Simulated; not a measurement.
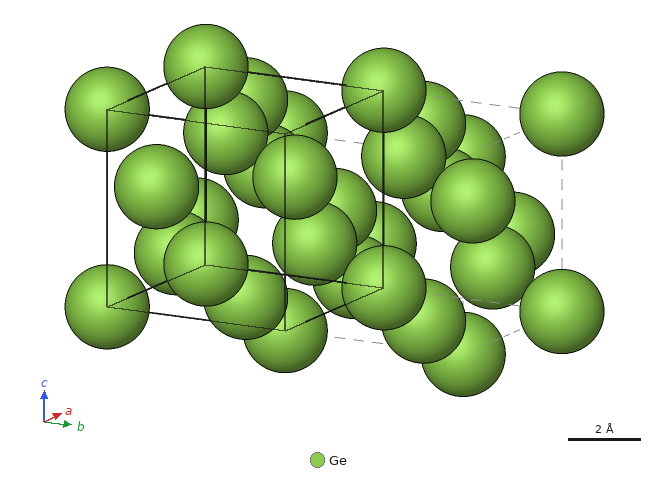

A space-filling rendering, viewed from a general direction. One conventional unit cell is drawn solid; the view covers 1×2×1 cells.

Ge, space group Fd-3m (No. 227), a = 5.73 Å, b = 5.73 Å, c = 5.73 Å, α = 90.00°, β = 90.00°, γ = 90.00°.

Method: DFT HSE06, scalar-relativistic, plane waves, PAW; a 600 eV plane-wave basis, k-points about 0.32 Å⁻¹ apart, Gaussian smearing of 0.05 eV, no spin polarisation.

Is it conducting or gapped at this level?

Answer. A semiconductor at this level, with a gap of 0.47 eV on the k-mesh (the true edges may lie between mesh points, so the gap can be somewhat smaller).

Give the pressure and its sign.

Answer. The computed pressure is -1.7 GPa (stretched: it would shrink).

Starting structure: the standard structure of this element. The cell was then strained or its atoms displaced on purpose. A calculation with the program used it as input.

Cost: the HSE06 single point behind this (2 atoms in its input) took 19 s of wall time on 4 threads (processor not recorded). The program was a development build.
